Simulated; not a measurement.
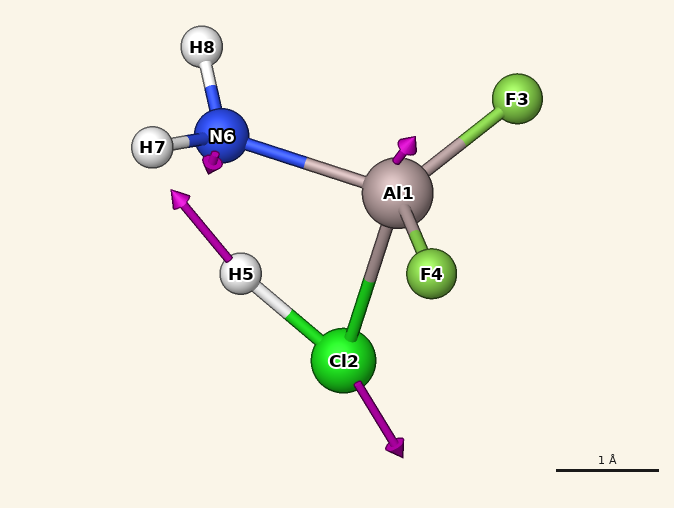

Arrows show the forces on the atoms, 0.6 Å of arrow for 1 eV/Å; forces under a tenth of the largest aren't drawn. Level of theory: PBE0-D4/def2-SVP.

Q: Which bond do the forces act along most?

A: Cl2–H5, now 1.354 Å: the forces push its atoms apart, so a first step downhill lengthens it.

List the force components in the frame of the picture (x right, y up, z towards the viewer), in eV/Å.

| atom | Fx | Fy | Fz |
| --- | --- | --- | --- |
| Al1 | 0.32 | 0.42 | 0.46 |
| Cl2 | 0.75 | −1.23 | −0.69 |
| F3 | 0.00 | 0.01 | −0.01 |
| F4 | −0.01 | −0.01 | 0.01 |
| H5 | −0.96 | 1.16 | 0.55 |
| N6 | −0.12 | −0.35 | −0.33 |
| H7 | 0.01 | 0.00 | 0.01 |
| H8 | 0.01 | 0.00 | 0.00 |

The PBE0-D4/def2-SVP run behind this (8 atoms in its input) took 64 s (wall time) on 4 threads of AMD EPYC. The host was shared with other jobs. The program was a development build.
